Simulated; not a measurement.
# Reading g(r): 64SiO₂–36Na₂O (mol %) glass

A 64SiO₂–36Na₂O (mol %) glass at 2.54 g/cm³. 84 atoms were held at 4000 K as a melt, then quenched to 300 K at 10 K/ps, with the pair potential of Pedone and co-workers (2006). After that the atoms were relaxed with PBE in the fixed cell. g(r) compares the number of pairs at each distance with that of a uniform spread of atoms; distances are smeared by 0.09 Å.

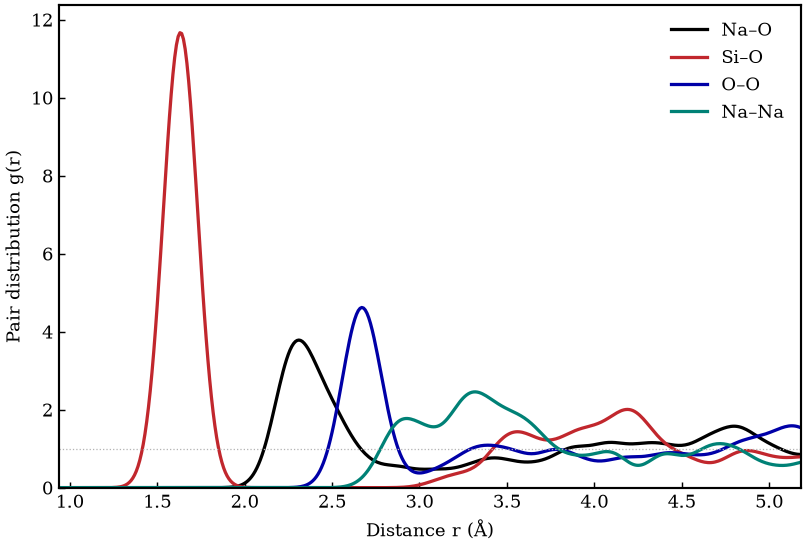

## Exercises

1. Which pair of atoms stands closest, and where is its first peak?
2. How many O neighbours has a Na atom, and does the number depend on a cutoff?

## Answers

1. Si–O, at 1.63 Å.
2. g(r) of Na–O peaks at 2.3 Å. Counted to 3.0 Å, a Na atom has 5.0 O neighbours on average, and 0.1 Å less or more makes that 4.8 or 5.3.

Values given without a source come from calculations.

Cost of the run (relaxation of atoms, PBE, Na10Si9O23, 84 atoms, k-mesh 1×1×1, cutoff 420 eV): 38 s of wall time on 4 threads of AMD EPYC 9R45 (Zen 5), shared host.
